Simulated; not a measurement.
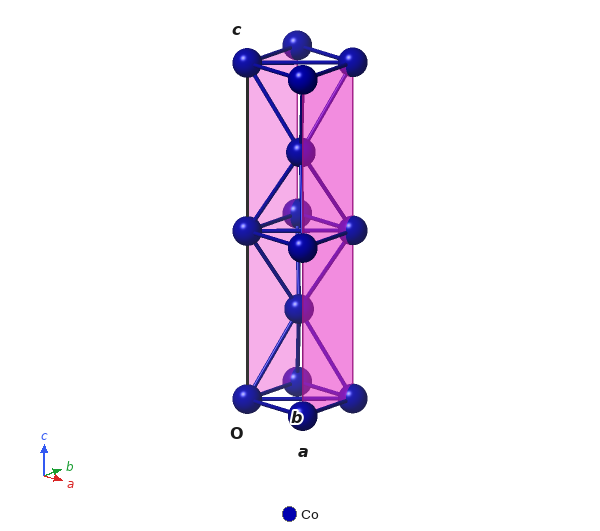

Crystal: Co, the input geometry of an electronic-structure calculation (not necessarily at equilibrium); the starting structure was generated, so it need not be a known form of this composition. Every member of one family of equally spaced planes, hx + ky + lz = a whole number, that cuts the unit cell is shaded (one member passes through the origin O). Geometry calculated from the standardised cell; symmetry tolerance 0.002 Å.

a = 2.519 Å, b = 2.519 Å, c = 8.172 Å, α = 90.00°, β = 90.00°, γ = 120.00°.

**What are the Miller indices?**

(1 0 0), in four indices (1 0 −1 0); the opposite sign names the same planes. The member next to the origin meets the axes a at 1, b never, c never.

**What is the spacing?**

d = 2.181 Å.

**Which atoms of the cell lie in these planes (within 0.03 Å)?**

2 of the 4 Co.

**The space group is P6₃/mmc, No. 194. How many reflections hkl are equivalent to this one (itself included), and does it occur?**

6 reflections are equivalent in the Laue class 6/mmm. The space group allows the reflection.

Timing: the run behind this (4 atoms in its input) needed 13 s (wall time) on 2 threads of Intel Xeon Platinum 8488C (Sapphire Rapids). Launch command: `dft run input.yaml --threads 2 --pin off --max-ram 5120MiB --backend cpu --events-out ev --progress --plain --runs-dir out`. The host was shared, so the time is rough. The program was a development build.
